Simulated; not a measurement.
The calculation's input:

```
crystal:
  periodic: [false, false, false]
  atoms:
    - {symbol: H, position_ang: [-0.891817, -1.090348, 1.252563]}
    - {symbol: Si, position_ang: [1.703389, 1.258499, 0.058220]}
    - {symbol: N, position_ang: [1.694994, -0.340946, -0.564665]}
    - {symbol: O, position_ang: [-1.057126, -1.200143, 0.312859]}
    - {symbol: C, position_ang: [-1.979392, -0.211209, -0.102334]}
    - {symbol: H, position_ang: [1.010456, 1.211201, 1.384595]}
    - {symbol: H, position_ang: [3.121072, 1.694679, 0.241583]}
    - {symbol: H, position_ang: [0.832394, -0.870554, -0.506130]}
    - {symbol: H, position_ang: [2.246148, -0.585867, -1.371045]}
    - {symbol: H, position_ang: [-2.156867, -0.367801, -1.166261]}
    - {symbol: H, position_ang: [-1.587367, 0.802906, 0.036656]}
    - {symbol: H, position_ang: [-2.935883, -0.300416, 0.423958]}
basis:
  gaussian: {orbitals: def2-TZVPP}
magnetization: {spin_polarized: true, initial_magnetization: 1}
hamiltonian: {xc: pbe0, dispersion: d4}
output: {orbitals: {seedname: orbitals}}
```

Run with:

```sh
dft run in.yaml --threads 8 --pin off --events-out ev --progress --plain --max-ram 19148MiB
```

The product side of a reaction path; geometry: PBE0-D4/def2-TZVP.

The calculation used UKS PBE0-D4/def2-TZVPP.

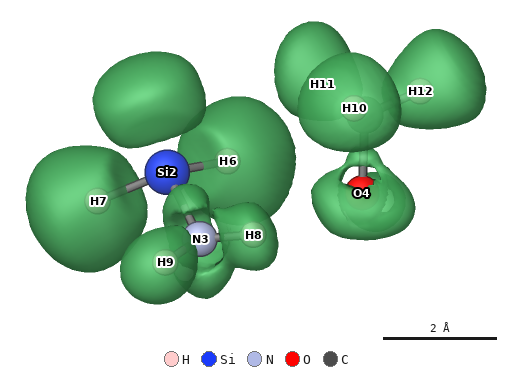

CH4O···H4NSi (doublet). Isosurface of the electron localisation function at 0.8 (green), seen at an oblique angle. Only the valence region is drawn (cores and ρ < 0.01 e/Å³ removed).

Identify the bonds, lone pairs and shells in this picture.

Answer. At this value the surface marks out five regions around hydrogen nuclei, one lobe on Si, pointing away from the bonds (non-bonding electrons), one joined region spread over several atoms (H, N), in which their bonds and any lone pairs are merged and one joined region spread over several atoms (H, O), in which their bonds and any lone pairs are merged. Profiles from the grid: O4···H8 (2.09 Å): the ELF dips to about 0.05 between them; a closed-shell contact with the geometry of a hydrogen bond. C–O (1.41 Å): the ELF peaks at about 0.90 between the atoms, as expected for a polar covalent bond.

Cost: the PBE0-D4/def2-TZVPP run behind this (12 atoms in its input) took 2.5 s on 8 threads of AMD EPYC 7B13. The host was shared with other jobs. The program was a development build.
